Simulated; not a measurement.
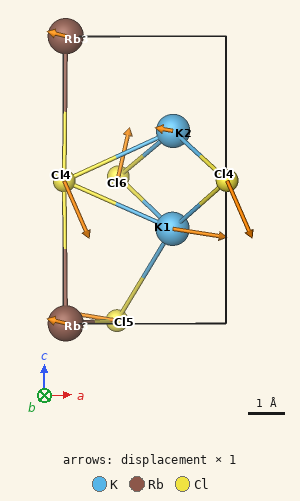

This is a relaxation of crystalline K₂RbCl₃ (built on the Ce2CuGe3-187 type type). The starting structure is drawn; orange arrows show the displacements (the part carried along by the change of the cell is left out), at their true length.

The picture is a ball-and-stick view of the cell of the calculation, seen along the b axis.

Case: shaken.

Level of theory: DFT, PBEsol, plane waves, PAW.

The input:
```yaml
crystal:
  lattice:
    - [5.3289385116, -0.0081107673, -0.0169838986]
    - [-2.6714933863, 4.6275376724, 0.0431809296]
    - [-0.0256119667, 0.0604041034, 8.1300182787]
  atoms:
    - { symbol: K, position: [0.6721860914, 0.3396111921, 0.3299554017] }
    - { symbol: K, position: [0.6756519641, 0.3416505425, 0.6706998052] }
    - { symbol: Rb, position: [0.0163808948, 0.0233240088, 0.0014839652] }
    - { symbol: Cl, position: [0.0068801237, 0.0061868015, 0.4977109493] }
    - { symbol: Cl, position: [0.3311136714, 0.6654764927, 0.0107169743] }
    - { symbol: Cl, position: [0.339154364, 0.6568649278, 0.5113905829] }
kpoints:
  mp_grid: { grid: [6, 6, 2] }
hamiltonian:
  xc: pbesol
scf:
  occupations: { method: fermi_dirac, width: 0.05 }
relax:
  f_tol: 0.01
  cell: {}
  max_steps: 120
```

Command:
```bash
dft run input.yaml --threads 2 --pin off --max-ram 2211MiB --backend cpu --events-out ev --progress --plain --runs-dir out
```

### What did the optimiser do to the structure, and how much energy did it gain?

The largest move relative to the cell is that of Cl4, 1.80 Å along [2 1 −2]. By element the largest moves are Cl 1.80 Å, K 1.57 Å, Rb 0.57 Å. The volume changes by −3.9 %, with a 5.329 → 4.501 Å (−15.5 %), b 5.343 → 6.362 Å (+19.1 %), c 8.130 → 10.025 Å (+23.3 %), α 89.1° → 89.9°, β 90.4° → 103.0°, γ 120.1° → 135.0°. Near-neighbour distances that change, for instance: K1–Cl4 6.306 → 3.180 Å, K2–Cl6 6.301 → 3.180 Å, Rb3–Cl4 4.098 → 7.036 Å, Rb3–Cl5 6.063 → 3.181 Å. New bonds form, among them: K1–Cl4 (6.31 → 3.18 Å), K2–Cl6 (6.30 → 3.18 Å), Rb3–Cl5 (6.06 → 3.18 Å), Rb3–Cl6 (5.07 → 3.23 Å). Bonds break, among them: K1–Cl6 (3.37 → 5.46 Å), K1–Cl6 (3.46 → 5.46 Å), K2–Cl4 (3.36 → 5.46 Å), K2–Cl4 (3.40 → 5.46 Å). Among the angles between lasting bonds that change: Cl4–K1–Cl4 104.7° → 178.3°, K1–Cl4–K1 104.7° → 178.3°, K2–Cl6–K2 105.7° → 178.3°. Within 0.06 Å the space group is P1 at the start and I4/mmm at the end; at a tighter tolerance small leftover displacements or strains of the cell lower it. The energy falls by 3.065 eV per cell of the calculation in 23 accepted moves (26 points after the start). Largest force component: 0.29 eV/Å at the start, 0.0011 eV/Å at the end. The pressure goes from 0.20 to 0.01 GPa. The line search rejected the trial step at point 19 of the run. At 2 points the geometry stayed and the basis and grid were re-selected for the new cell (energy shift of 32.8 meV per cell of the calculation at most each time). Cost: 6.1 min on 2 threads of Arm Neoverse N1, on a shared host, peak memory 0.59 GiB.
